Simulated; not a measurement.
# Electrostatic potential of 2H-WSe₂ under Zr₂CS₂ MXene

2H-WSe₂ under Zr₂CS₂ MXene between vacuum on both sides (PBE-D3(BJ), 18 × 18 k-points in the plane). The curve is the electrostatic potential energy of an electron, averaged over planes parallel to the surface; zero is the Fermi level.

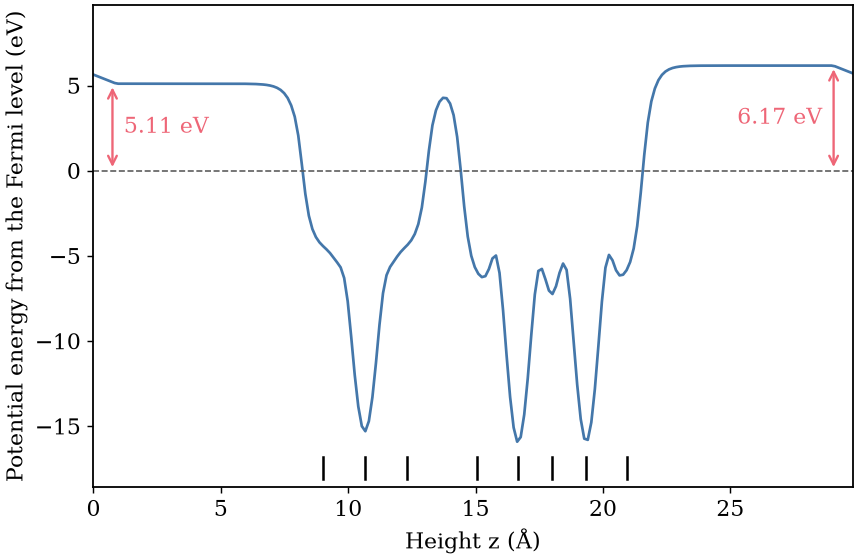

Away from the layers the potential is flat, and its height above the Fermi level is the work function: 6.17 eV on the upper face and 5.11 eV on the lower one. The difference of 1.06 eV is the step that the slab's dipole makes between its two sides. The kink at the cell's edge is the counter-step of the dipole correction. The ticks at the foot mark the eight atomic layers, 11.9 Å from the first to the last. Near the atoms the curve depends on how their cores are smoothed; only its flat parts count here. Both sheets share one cell in the plane, so at least one of them is strained.

Values given without a source come from calculations.

Run time: 39 s on 4 threads of Arm Neoverse V2, shared host (SCF, bands and DOS, PBE-D3(BJ), Zr2WCSe2S2, 8 atoms, k-mesh 18×18×1, cutoff 420 eV).
